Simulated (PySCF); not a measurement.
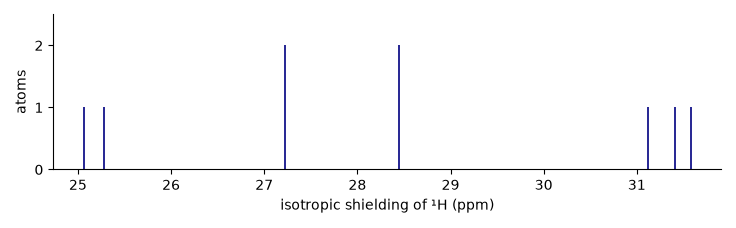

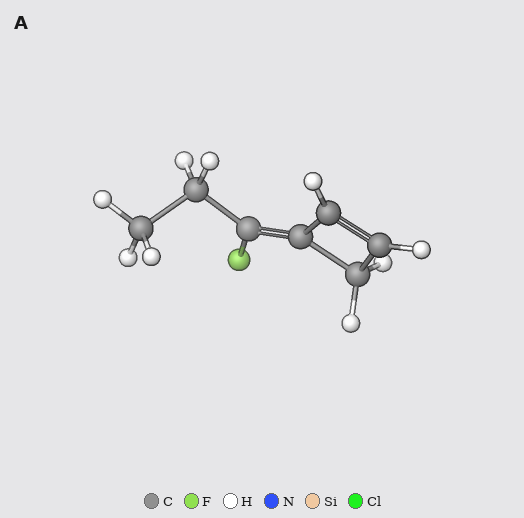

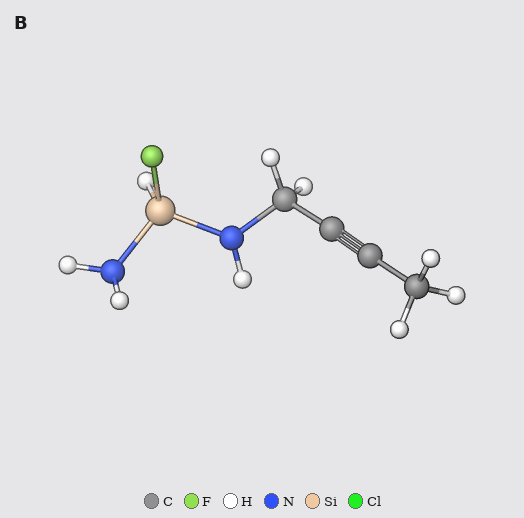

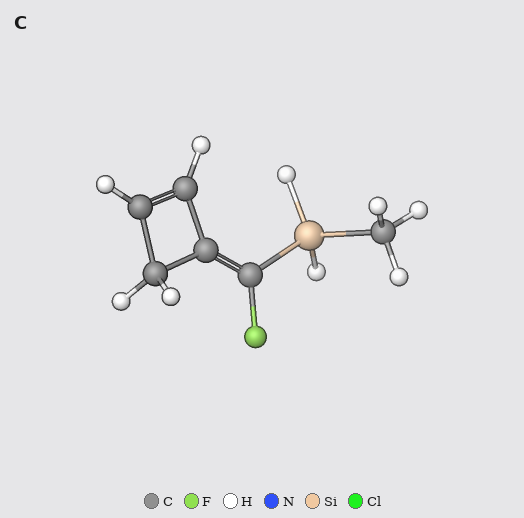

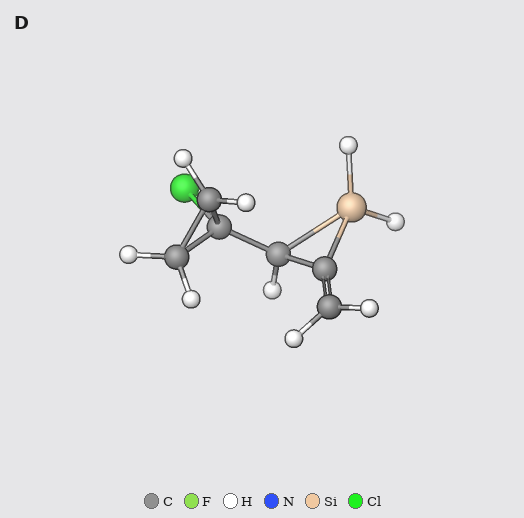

The sticks are computed shieldings of one of the molecules, for one fixed geometry (GFN2-xTB) with near-equal lines merged to their mean. Low shielding means a high chemical shift. Method: GIAO PBE0/pcSseg-1 NMR shielding, non-relativistic, gas phase (PySCF 2.14.0).

> Which molecule gives this pattern?

C, `C[SiH2]/C(F)=C1\C=CC1`. Its 9 H atoms give lines at 25.06, 25.28, 27.23 (2 atoms), 28.44 (2 atoms), 31.12, 31.41, 31.58 ppm.

The geometry is semi-empirical. Around Si such bond lengths and angles can be off by a tenth of an ångström or more and by several degrees, and values that hang on the shape move with them.

Timing: 4 timed runs behind this (PBE0/pcSseg-1 NMR shielding; inputs of 17 atoms) took 61 to 78 s of wall time each, on one thread of Arm Neoverse N1. The hosts were shared with other jobs.
